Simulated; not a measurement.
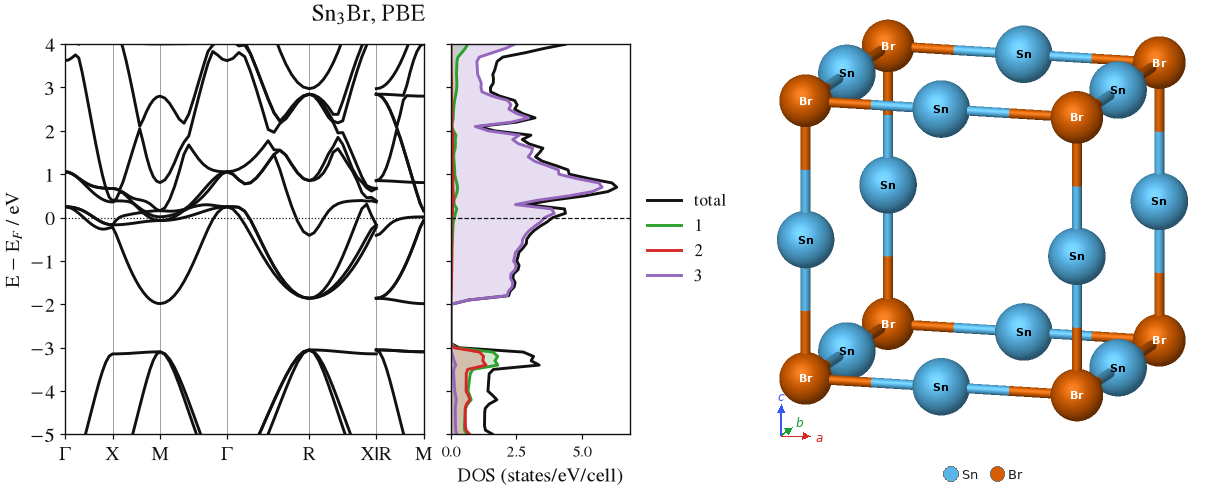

Band structure and density of states, beside the structure. Energies are counted from the Fermi level. The partial curves are projected on Löwdin-orthogonalised atomic shells.

System: Sn3Br, space group Pm-3m (No. 221), 4 atoms in the cell.

DFT PBE, scalar-relativistic, plane waves, PAW, no spin polarisation, 8×8×8 k mesh, 420 eV cutoff.

### The numbered curves are projections. Which is which? The candidates: Br 4p, Sn 5p, Sn 5s.

1 is Br 4p; 2 is Sn 5s; 3 is Sn 5p.

### Is there a gap at the Fermi level?

A metal: 4 bands cross the Fermi level along this path.

The structure is an invented one, so it need not be a known or stable phase.

Run time: the PBE single point behind this took 38 s of wall time on one thread of Intel Xeon 6975P-C (Granite Rapids). Shared host; development build.
